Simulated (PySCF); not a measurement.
# Excited-state calculation of C$_{5}$H$_{8}$FNOS

The run: excited-state calculation of C$_{5}$H$_{8}$FNOS, SMILES C[C@@H](F)[S@](=O)CCC#N. Method and program: TDDFT PW91/def2-SVPD, vertical, gas phase, core orbitals frozen in the response (PySCF 2.14.0).

The geometry comes from this level: GFN2-xTB. It belongs to a series of runs on one base structure; here: PW91/def2-SVPD; 12 states; aux def2-universal-jkfit; guess atom.

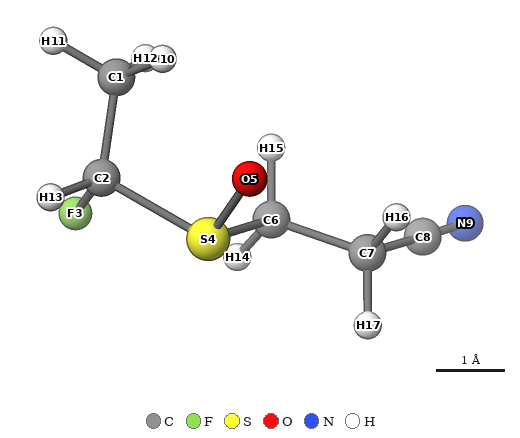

Figure 1. The input geometry (ball-and-stick view, seen at a tilt; atoms are numbered from 1 in the order of the input). Bond lengths as drawn: C–C 1.44 to 1.52 Å, C–F 1.37 Å, C–H 1.09 to 1.10 Å, C–N 1.14 Å, C–S 1.86 to 1.90 Å and O–S 1.46 Å.

**Results in brief**

- outcome: converged
- total energy: −822.721779 hartree
- HOMO: −6.17 eV
- LUMO: −1.31 eV
- dipole moment: 3.59 D
- mean polarisability: 93.72 a.u.
- lowest excitation: 5.10 eV
- hardware: 1 CPU thread, shared host
- wall time: 4 min
- peak memory: 1.1 GiB

Settings chosen away from the usual ones: PW91/def2-SVPD; 12 states; aux def2-universal-jkfit; guess atom.

**Input**
```
{"job": {"kind": "uv", "xc": "PW91", "basis": "def2-SVPD", "nstates": 12, "ntriplets": 0, "tda": false, "scf": {"aux": "def2-universal-jkfit", "guess": "atom"}}, "charge": 0, "multiplicity": 1}
C     -2.210050     0.266010     0.959331
C     -1.879030    -0.715522    -0.135810
F     -1.971615    -0.164181    -1.387062
S     -0.115731    -1.388209     0.052926
O      0.071347    -1.506989     1.498367
C      0.753068     0.182472    -0.426394
C      2.240851    -0.040779    -0.178776
C      2.991981     1.155055    -0.468261
N      3.565324     2.113921    -0.707526
H     -1.723789    -0.072068     1.874257
H     -3.282391     0.320274     1.128305
H     -1.849703     1.259403     0.701680
H     -2.526479    -1.598415    -0.123671
H      0.534678     0.371343    -1.475280
H      0.380046     0.995683     0.192916
H      2.395470    -0.312375     0.870884
H      2.619024    -0.853592    -0.805959
```

The first line tells a small driver script what to run in PySCF; the rest is the geometry in Å.

Launch command:
```bash
OMP_NUM_THREADS=1 python <driver script> task.json out
```

**What the program printed**
```
final grid: 144568 points
cycle   1  E = -821.9995975001  dE =  2.444e+00  |g| = 1.774e+00  |ddm| = 7.189e+00
cycle   2  E = -818.6658901012  dE =  3.334e+00  |g| = 3.887e+00  |ddm| = 8.084e+00
cycle   3  E = -822.3430912545  dE = -3.677e+00  |g| = 1.235e+00  |ddm| = 6.716e+00
cycle   4  E = -822.7060102172  dE = -3.629e-01  |g| = 2.512e-01  |ddm| = 1.755e+00
cycle   5  E = -822.7132433441  dE = -7.233e-03  |g| = 1.791e-01  |ddm| = 7.824e-01
cycle   6  E = -822.7207486783  dE = -7.505e-03  |g| = 6.718e-02  |ddm| = 3.679e-01
cycle   7  E = -822.7215094802  dE = -7.608e-04  |g| = 3.392e-02  |ddm| = 9.257e-02
cycle   8  E = -822.7217627003  dE = -2.532e-04  |g| = 8.583e-03  |ddm| = 4.116e-02
cycle   9  E = -822.7217772038  dE = -1.450e-05  |g| = 3.081e-03  |ddm| = 1.329e-02
cycle  10  E = -822.7217783113  dE = -1.107e-06  |g| = 1.901e-03  |ddm| = 4.805e-03
cycle  11  E = -822.7217790737  dE = -7.624e-07  |g| = 6.011e-04  |ddm| = 3.017e-03
cycle  12  E = -822.7217791494  dE = -7.569e-08  |g| = 1.472e-04  |ddm| = 9.623e-04
cycle  13  E = -822.7217791543  dE = -4.901e-09  |g| = 4.128e-05  |ddm| = 2.801e-04
cycle  14  E = -822.7217791547  dE = -4.577e-10  |g| = 9.999e-06  |ddm| = 8.575e-05
converged SCF energy = -822.7217791547

Static polarisability (au): isotropic 93.725, principal 77.110 86.212 117.852

Singlet excitations
state   eV       nm        f      main configurations
  1   5.1035    242.9   0.00752   H->L 0.86, H->L+1 0.10
  2   5.1864    239.1   0.04878   H->L+1 0.85, H->L 0.10
  3   5.6297    220.2   0.00148   H->L+2 0.97
  4   5.7217    216.7   0.02387   H->L+3 0.99
  5   5.9385    208.8   0.00820   H-1->L 0.96
  6   5.9712    207.6   0.00067   H->L+4 0.95
  7   6.0746    204.1   0.01088   H->L+5 0.79, H->L+6 0.18
  8   6.1624    201.2   0.01906   H-1->L+1 0.53, H->L+6 0.35
  9   6.3227    196.1   0.02586   H->L+6 0.41, H-1->L+1 0.28, H->L+5 0.14
 10   6.5934    188.0   0.01534   H->L+7 0.60, H-1->L+2 0.31, H-1->L+3 0.09
 11   6.6133    187.5   0.01881   H-1->L+2 0.60, H->L+7 0.35
 12   6.7320    184.2   0.05378   H-1->L+3 0.85
```

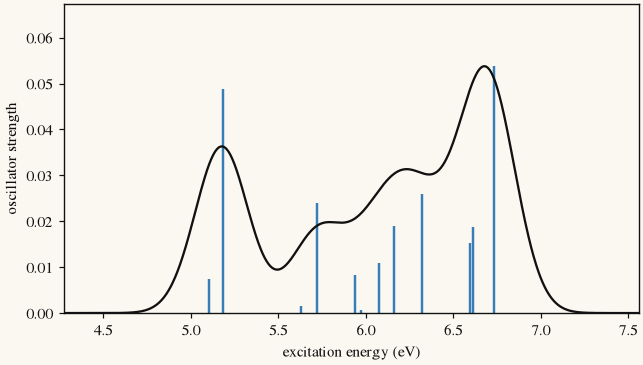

Figure 2. Computed excitations as sticks (degenerate states added up, dark ones marked on the axis), with a Gaussian envelope of 0.35 eV full width at half maximum, scaled to the tallest. Of the 12 states the lowest lies at 5.10 eV (f = 0.008); the strongest line is at 6.73 eV, or 184 nm (f = 0.054).

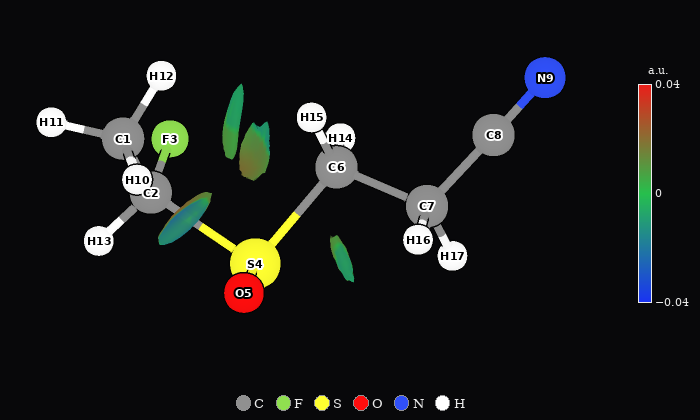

Figure 3. Non-covalent interaction (NCI) plot: the surface where the reduced density gradient is 0.6, for densities under 0.05 a.u., coloured by sign(λ₂)ρ; seen face on.

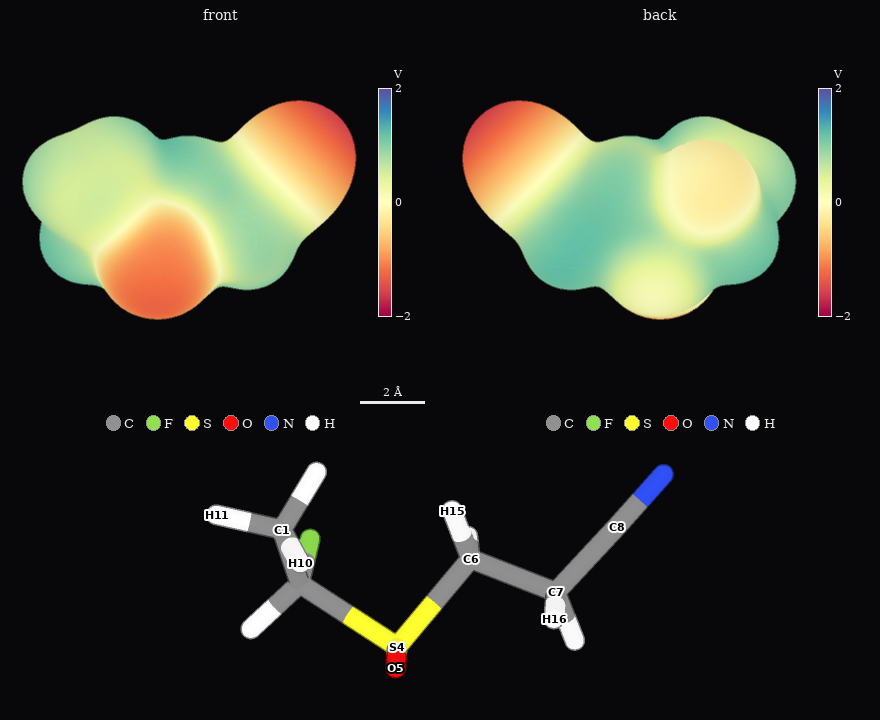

Figure 4. The molecular electrostatic potential painted on the density surface at 0.001 e/bohr³, seen face on and from behind; red is negative and blue positive. The bare structure is drawn below in the same view. Its dipole moment is 3.59 D.

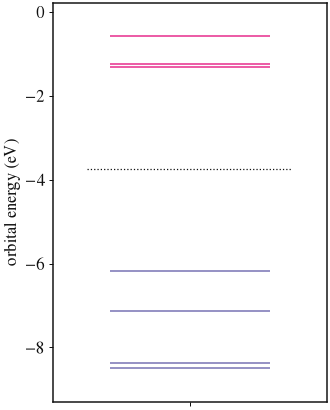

Figure 5. Orbital energies near the frontier; the dotted line parts filled from empty levels, and levels within 0.02 eV of each other stand side by side. Highest filled −6.17 eV, lowest empty −1.31 eV, 4.86 eV apart.
